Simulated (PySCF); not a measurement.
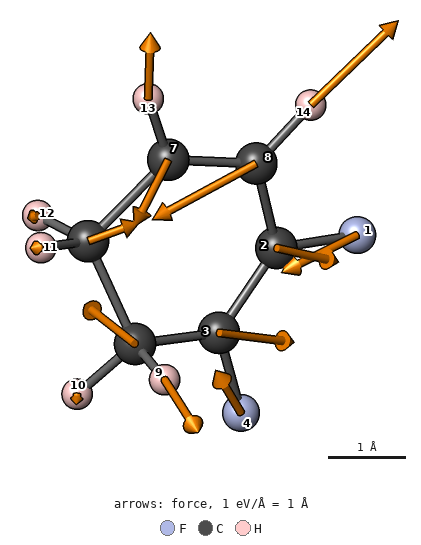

Starting geometry of C6H6F2 with the computed forces as orange arrows. The picture is a ball-and-stick view, seen at a tilt.

The start comes from GFN2-xTB. Its atoms were then displaced at random by about 0.01 Å.

All numbers below come from PBE0-D3(BJ)/def2-SVP geometry optimisation, gas phase (PySCF). 

### What follows when this structure is relaxed?

It isn't relaxed: the largest force vector, on an H atom, is 1.62 eV/Å. The final displacements follow the starting forces only in part (cosine between the two patterns 0.63). Over 11 geometry steps the energy falls by 0.151 eV. An H atom moves most after the best rigid fit: 0.056 Å. By element the largest moves are H 0.056 Å, F 0.047 Å, C 0.029 Å. Some distances before and after: C–H 1.065 → 1.108 Å, C–H 1.052 → 1.093 Å, C–F 1.364 → 1.333 Å, C–C 1.439 → 1.455 Å. Among the angles between lasting bonds that change: C–C–H 115.6° → 119.5°, C–C–H 123.3° → 120.5°, F–C–C 114.8° → 117.4°. Cost: 2.8 min on 1 thread of Arm Neoverse N1 (shared host).
